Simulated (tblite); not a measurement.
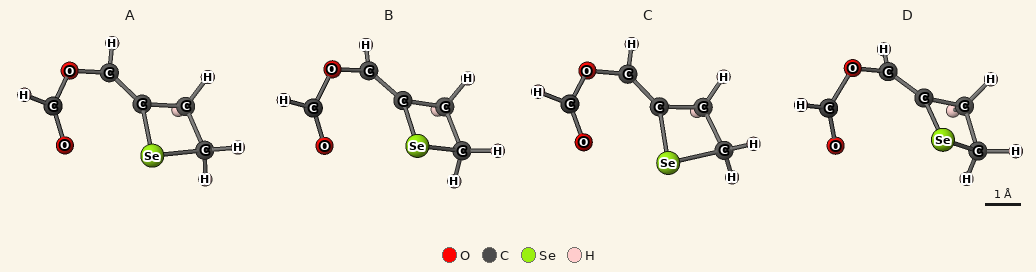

4 geometries from one relaxation of C5H6O2Se, in shuffled order. Style: ball-and-stick. Shown at a tilt.

Theory: GFN2-xTB geometry optimisation, gas phase in tblite. 

Order the frames from highest to lowest energy.

Answer. D, B, A, C. They are steps 0, 19, 32, 69, at +15.3 kcal/mol, +3.44 kcal/mol, +1.17 kcal/mol relative to the last. The largest move after the best rigid fit is that of the Se atom, 1.03 Å. By element the largest moves are Se 1.03 Å, O 0.84 Å, H 0.74 Å, C 0.36 Å. Among the contacts that change: O–Se 3.246 → 2.634 Å, C–O 1.405 → 1.311 Å, C–Se 1.936 → 1.992 Å, C–H 1.125 → 1.087 Å. Bond angles that change, for instance: O–C–H 116.4° → 108.3°, O–C–C 123.5° → 130.2°, C–O–C 117.3° → 123.8°. Among other motions, torsion angles change about C–O by about 50°, C–C by about 25°, C–C by about 20°. Over 69 geometry steps the energy falls by 15.3 kcal/mol. Cost: 0.73 s on 1 thread of Intel(R) Xeon(R) Processor, on a shared host.
